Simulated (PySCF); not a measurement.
Run report: SiCl3, EPR calculation

System: SiCl3, multiplicity 2, SMILES Cl[Si](Cl)Cl.
Method: UKS B3LYP, pcH-1 on Cl Si, non-relativistic, mean-field spin-orbit, GIAO (PySCF 2.14.0).

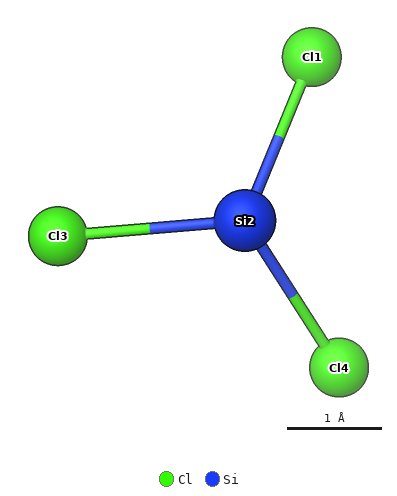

Figure 1. The structure as given in the input (ball-and-stick view, seen at a tilt; atoms are numbered from 1 in the order of the input). Bond lengths as drawn: Cl–Si 2.06 Å.

### Results in brief

- outcome: converged
- total energy: −1670.212353 hartree
- ⟨S²⟩: 0.752
- isotropic g: 2.0057
- hardware: 1 CPU thread, shared host
- wall time: 15 s
- peak memory: 0.57 GiB

### Input
```
{"job": {"kind": "epr", "basis": "pcH-1"}, "charge": 0, "multiplicity": 2}
Cl    -0.948821     1.650435    -0.733685
Si    -0.007381     0.025232     0.106914
Cl    -0.967131    -1.696131    -0.489730
Cl     1.942555    -0.021029    -0.548621
```

The first line tells a small driver script what to run in PySCF; the rest is the geometry in Å.

Launched with:
```bash
OMP_NUM_THREADS=1 python <driver script> task.json out
```

### Output
```
UKS, coarse grid
  cycle   1  E = -1670.15388433  |g| = 3.59e-01
  cycle   2  E = -1670.08911216  |g| = 4.88e-01
  cycle   3  E = -1670.21146555  |g| = 4.89e-02
  cycle   4  E = -1670.21233977  |g| = 9.28e-03
  cycle   5  E = -1670.21238475  |g| = 3.78e-03
  cycle   6  E = -1670.21239381  |g| = 5.91e-04
UKS, final grid
  cycle   1  E = -1670.21235333  |g| = 4.37e-04
  cycle   2  E = -1670.21235333  |g| = 4.71e-04
  cycle   3  E = -1670.21235342  |g| = 7.32e-05
  cycle   4  E = -1670.21235342  |g| = 2.21e-05
E = -1670.21235342 Eh   <S^2> = 0.7517 (exact 0.7500)
g shifts (ppm)      1          2          3
  rmc          -236       -236       -236
  gc             -2         61         61
  oz_so        1156       4803       4824
  total         918       4627       4648
hyperfine (MHz)  atom isotope    a_iso     a_fc   dipolar eigenvalues
    0  35Cl      30.18      29.27    -23.36    -23.34     46.71
    1  29Si   -1207.97   -1208.80   -117.01     58.48     58.54
    2  35Cl      30.51      29.59    -23.53    -23.52     47.05
    3  35Cl      30.26      29.34    -23.39    -23.37     46.77
```

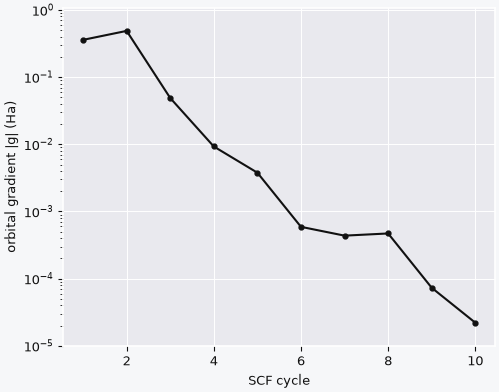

Figure 2. Convergence of the self-consistent field: orbital gradient |g| against the SCF cycle. All cycles printed in the log are drawn one after another.

Hardware used: one thread of Arm Neoverse V2. The machine was shared with other jobs.
